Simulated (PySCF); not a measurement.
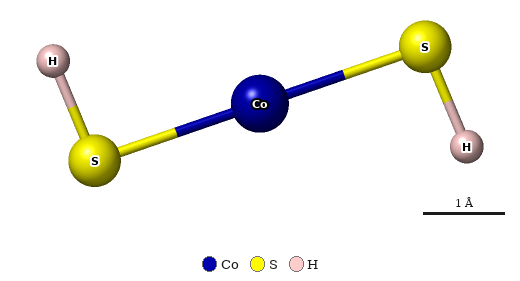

*The structure as given in the input (ball-and-stick view, seen on its broad side). Sticks mark near contacts.*

Bond lengths as drawn: Co–S 2.19 Å and H–S 1.36 Å.

# Run report: CoH$_{2}$S$_{2}$, EPR calculation

The run: EPR calculation of CoH$_{2}$S$_{2}$ (Co(SH)2), multiplicity 4, SMILES [SH][Co][SH]. Method and program: UKS PBE0, IGLO-III on S, def2-TZVP-core on Co, pcH-1 on H, non-relativistic, mean-field spin-orbit, GIAO (PySCF 2.14.0).

The run did not end well. It belongs to a series of runs on one base structure; here: ligand (both): Cl to SH.

Input file
```
{"job": {"kind": "epr"}, "charge": 0, "multiplicity": 4}
Co     0.013202    -0.017366    -0.012574
S     -0.012120     0.125432     2.168618
H      1.281150     0.521358     2.254428
S      0.039217    -0.160067    -2.194587
H     -1.246589    -0.579837    -2.278015
```

The first line tells a small driver script what to run in PySCF; the rest is the geometry in Å.

Launched with:
```bash
OMP_NUM_THREADS=1 python <driver script> task.json out
```

The program's output
```
starts in def2-SVP, energy above the lowest (Eh): 0.00000 0.00000 0.00000 0.00245
UKS, coarse grid
  cycle   1  E = -2168.48629721  |g| = 1.13e+01
  cycle   2  E = -2080.03547814  |g| = 9.89e+00
  cycle   3  E = -2115.39091318  |g| = 1.52e+01
  cycle   4  E = -2124.80454890  |g| = 1.40e+01
  cycle   5  E = -2125.80626015  |g| = 1.39e+01
  cycle   6  E = -2126.48238066  |g| = 1.39e+01
  cycle   7  E = -2126.24384007  |g| = 1.39e+01
  cycle   8  E = -2128.80653753  |g| = 1.37e+01
  cycle   9  E = -2128.73221502  |g| = 1.37e+01
  cycle  10  E = -2122.38829319  |g| = 1.50e+01
[... 200 cycles left out ...]
  cycle 111  E = -2179.89635695  |g| = 9.69e-04
  cycle 112  E = -2179.89636152  |g| = 8.67e-04
  cycle 113  E = -2179.89636503  |g| = 8.78e-04
  cycle 114  E = -2179.89636544  |g| = 1.02e-03
  cycle 115  E = -2179.89636603  |g| = 1.07e-03
  cycle 116  E = -2179.89636750  |g| = 1.04e-03
  cycle 117  E = -2179.89636234  |g| = 1.42e-03
  cycle 118  E = -2179.89635678  |g| = 1.52e-03
  cycle 119  E = -2179.89635764  |g| = 1.07e-03
  cycle 120  E = -2179.89634892  |g| = 1.73e-03
E = -2179.89634892 Eh   <S^2> = 3.7676 (exact 3.7500)
```

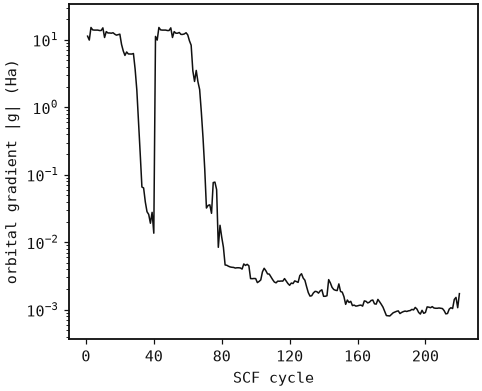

*Convergence of the self-consistent field: orbital gradient |g| against the SCF cycle.*

All cycles printed in the log are drawn one after another.

What the run reported

```csv
quantity,value
outcome,not converged
total energy,−2179.896349 hartree
⟨S²⟩,3.768
hardware,"1 CPU thread, shared host"
wall time,3.3 min
peak memory,0.61 GiB
```

What went wrong

The run did not converge. At least one of its steps failed, so the values that rest on that step are not results.

Hardware used: one thread of Arm Neoverse V2. The machine was shared with other jobs.
